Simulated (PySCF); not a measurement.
# From one method to the next for FSY

Aim: see what other levels and later steps give for FSY.

Computed with PySCF 2.14.0. Level: each script names its method and basis.

1 further run of the same task is left out (it didn't finish).

## (1) The system as given

FSY: 3 atoms, charge 0, spin multiplicity 1.

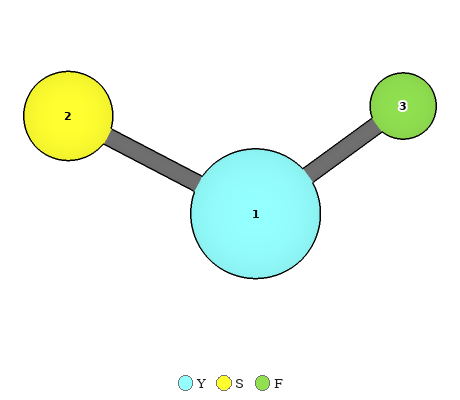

The starting geometry (yttrium teal, sulfur yellow, fluorine green); atoms are numbered from 1 in the order of the file.

Coordinates:

```xyz
3
charge 0, multiplicity 1
Y    -0.3420    0.2112    0.2507
S     0.5563   -0.3435   -1.7950
F     0.6621   -0.4089    1.8514
```

## (2) The base run

input.py reads:

```python
from pyscf import gto, scf

mol = gto.M(
    atom='Y -0.342 0.2112 0.2507; S 0.5563 -0.3435 -1.795; F 0.6621 -0.4089 1.8514',
    basis='sbkjc',
    ecp={'Y': 'sbkjc', 'S': 'sbkjc', 'F': 'sbkjc'},
    charge=0,
    spin=0,
    verbose=3,
)
mf = scf.RHF(mol)
mf.level_shift = 0.3
mf.kernel()
mf.mulliken_pop()
mf.dip_moment()
print('orbital energies (hartree):', mf.mo_energy[..., max(0, mol.nelec[1]-3):mol.nelec[0]+3].round(4))
```

Launch:

```bash
$ OMP_NUM_THREADS=1 python input.py
```

The program printed:

```text
converged SCF energy = -71.6989767394163
 ** Mulliken pop  **
pop of  0 Y 4s            1.00568
pop of  0 Y 5s            0.31118
pop of  0 Y 6s           -0.02313
pop of  0 Y 7s            1.00385
pop of  0 Y 4px           1.16861
pop of  0 Y 4py           1.16695
pop of  0 Y 4pz           1.18849
pop of  0 Y 5px           0.08290
pop of  0 Y 5py           0.09576
pop of  0 Y 5pz           0.15085
pop of  0 Y 6px           0.00568
pop of  0 Y 6py           0.00464
pop of  0 Y 6pz           0.01657
pop of  0 Y 7px           0.83607
pop of  0 Y 7py           0.83519
pop of  0 Y 7pz           0.83223
pop of  0 Y 4dxy          0.04564
pop of  0 Y 4dyz          0.14809
pop of  0 Y 4dz^2         0.14934
pop of  0 Y 4dxz          0.20260
pop of  0 Y 4dx2-y2       0.04007
pop of  0 Y 5dxy          0.04721
pop of  0 Y 5dyz          0.19679
pop of  0 Y 5dz^2         0.17559
pop of  0 Y 5dxz          0.19094
pop of  0 Y 5dx2-y2       0.05393
pop of  0 Y 6dxy          0.00266
pop of  0 Y 6dyz          0.02319
pop of  0 Y 6dz^2         0.02688
pop of  0 Y 6dxz          0.02102
pop of  0 Y 6dx2-y2       0.00321
pop of  1 S 3s            1.55166
pop of  1 S 4s            0.22796
pop of  1 S 3px           1.12150
pop of  1 S 3py           1.08222
pop of  1 S 3pz           1.14965
pop of  1 S 4px           0.45976
pop of  1 S 4py           0.47273
pop of  1 S 4pz           0.25234
pop of  2 F 2s            1.48213
pop of  2 F 3s            0.48844
pop of  2 F 2px           1.39184
pop of  2 F 2py           1.38004
pop of  2 F 2pz           1.38914
pop of  2 F 3px           0.51647
pop of  2 F 3py           0.53292
pop of  2 F 3pz           0.49254
 ** Mulliken atomic charges  **
charge of    0Y =      0.99134
charge of    1S =     -0.31783
charge of    2F =     -0.67352
Dipole moment(X, Y, Z, Debye): -7.62943,  4.71140,  4.61653
orbital energies (hartree): [-0.332  -0.3135 -0.3103 -0.0449  0.0058  0.0225]
```

Run time: 1.5 s. Hardware: 1 thread of Arm Neoverse N1, shared host; peak memory 0.11 GiB.

In short: E(SCF) = -71.698977 Eh, μ = 10.09 D.

## (3) Wb97x (RKS)

Run 1 changes functional: none (Hartree–Fock) → wb97x; SCF type: RHF → RKS.

Changes to input.py since step 2:

```diff
@@ -1,2 +1,2 @@
-from pyscf import gto, scf
+from pyscf import gto, dft
 
@@ -10,3 +10,3 @@
 )
-mf = scf.RHF(mol)
+mf = dft.RKS(mol, xc='wb97x')
 mf.level_shift = 0.3
```

Launch:

```bash
$ OMP_NUM_THREADS=1 python input.py
```

The program printed:

```text
converged SCF energy = -72.6268369366068
 ** Mulliken pop  **
pop of  0 Y 4s            1.01200
pop of  0 Y 5s            0.33703
pop of  0 Y 6s           -0.02345
pop of  0 Y 7s            0.99335
pop of  0 Y 4px           1.16415
pop of  0 Y 4py           1.16220
pop of  0 Y 4pz           1.18680
pop of  0 Y 5px           0.09602
pop of  0 Y 5py           0.10588
pop of  0 Y 5pz           0.16038
pop of  0 Y 6px           0.00520
pop of  0 Y 6py           0.00367
pop of  0 Y 6pz           0.01813
pop of  0 Y 7px           0.83588
pop of  0 Y 7py           0.83573
pop of  0 Y 7pz           0.83059
pop of  0 Y 4dxy          0.06267
pop of  0 Y 4dyz          0.18693
pop of  0 Y 4dz^2         0.18459
pop of  0 Y 4dxz          0.24467
pop of  0 Y 4dx2-y2       0.05699
pop of  0 Y 5dxy          0.05533
pop of  0 Y 5dyz          0.20297
pop of  0 Y 5dz^2         0.18553
pop of  0 Y 5dxz          0.19431
pop of  0 Y 5dx2-y2       0.06280
pop of  0 Y 6dxy          0.00529
pop of  0 Y 6dyz          0.02811
pop of  0 Y 6dz^2         0.03334
pop of  0 Y 6dxz          0.02619
pop of  0 Y 6dx2-y2       0.00646
pop of  1 S 3s            1.56602
pop of  1 S 4s            0.21423
pop of  1 S 3px           1.13335
pop of  1 S 3py           1.09595
pop of  1 S 3pz           1.14238
pop of  1 S 4px           0.42016
pop of  1 S 4py           0.42694
pop of  1 S 4pz           0.22495
pop of  2 F 2s            1.47598
pop of  2 F 3s            0.47127
pop of  2 F 2px           1.39153
pop of  2 F 2py           1.37697
pop of  2 F 2pz           1.38601
pop of  2 F 3px           0.47595
pop of  2 F 3py           0.49116
pop of  2 F 3pz           0.44740
 ** Mulliken atomic charges  **
charge of    0Y =      0.74024
charge of    1S =     -0.22398
charge of    2F =     -0.51626
Dipole moment(X, Y, Z, Debye): -6.86366,  4.23853,  4.20212
orbital energies (hartree): [-0.3195 -0.3134 -0.3059 -0.0418  0.0047  0.0066]
```

Wall time 7.9 s (1 thread of Arm Neoverse N1, shared host); peak memory 0.21 GiB.

Result: E(SCF) = -72.626837 Eh, μ = 9.10 D.

## (4) MP2

Run 2 changes step after the SCF: analyze → mp2.

Changes to input.py since step 2:

```diff
@@ -1,2 +1,2 @@
-from pyscf import gto, scf
+from pyscf import gto, scf, mp
 
@@ -13,3 +13,3 @@
 mf.kernel()
-mf.mulliken_pop()
+mp.MP2(mf).kernel()
 mf.dip_moment()
```

Launch:

```bash
$ OMP_NUM_THREADS=1 python input.py
```

The program printed:

```text
converged SCF energy = -71.6989767394163
E(RMP2) = -72.0222035339644  E_corr = -0.323226794548096
E(SCS-RMP2) = -72.0046667265818  E_corr = -0.305689987165537
Dipole moment(X, Y, Z, Debye): -7.62943,  4.71140,  4.61653
orbital energies (hartree): [-0.332  -0.3135 -0.3103 -0.0449  0.0058  0.0225]
```

It took 1.7 s on 1 thread of Arm Neoverse N1, shared host.

Result: E(SCF) = -71.698977 Eh (no change), E(MP2) − E(SCF) = -0.32323 Eh, μ = 10.09 D (of the SCF density).

## (5) Side by side

```tsv
run	E(SCF) (hartree)	from base (eV)	SCF dipole (D)	after the SCF
base	-71.698977	0	10.09	n/a
wb97x (RKS)	-72.626837	not comparable	9.10	n/a
MP2	-71.698977	0.0000	10.09	MP2 correlation -8.795 eV
```

Wall time on 1 thread of Arm Neoverse N1, shared host, start-up included: base 1.5 s; wb97x (RKS) 7.9 s; MP2 1.7 s.

**Reading.** A lower total energy from another functional means nothing by itself. The dearest run is “wb97x (RKS)”, at 7.9 s against 1.5 s.
